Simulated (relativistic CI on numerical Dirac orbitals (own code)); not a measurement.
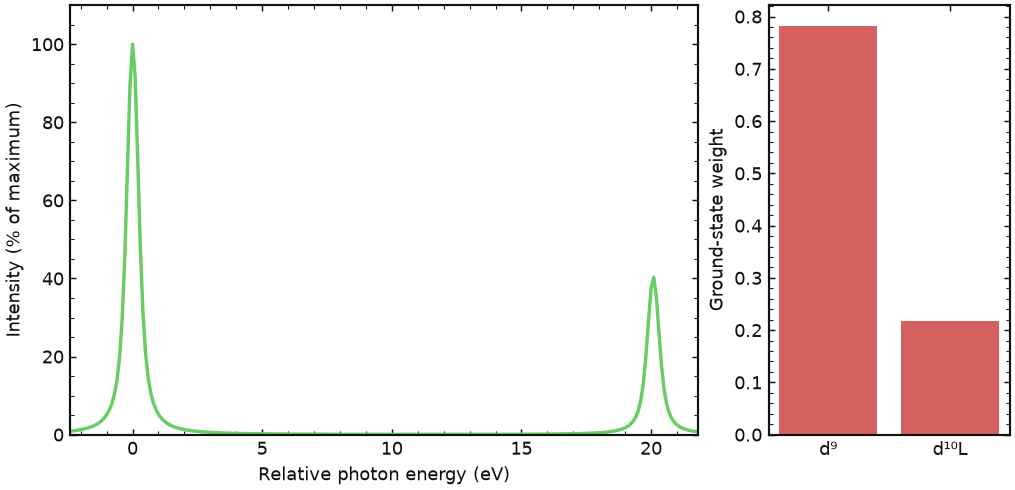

L₂,₃ X-ray absorption of nominal Cu²⁺ (d⁹) with Δ = 2.8, U_dd = 7, U_pd = 9, 10Dq = 1.15 (ligand 0.7), V(eg) = 2.25, V(t2g) = −1.13 eV, final-state hopping scaled by 1. Charge-transfer multiplet model of a cubic metal–ligand cluster, up to 1 ligand hole (L), atomic integrals computed for Dirac–Coulomb–Breit ions and scaled by 0.8, 300 K, Voigt broadening (Lorentzian 0.4 eV, Gaussian 0.3 eV). Energies are counted from the highest peak in the lower part of the range.

What does the figure show?

The main maxima lie at 0.0 eV (100) and 20.1 eV (40), heights in % of the largest. The features below about 12 eV belong to the L₃ edge, those above mostly to the L₂ edge. The ground state is 78 % d⁹ and 22 % d¹⁰L, with 9.22 d electrons and S = 0.50.
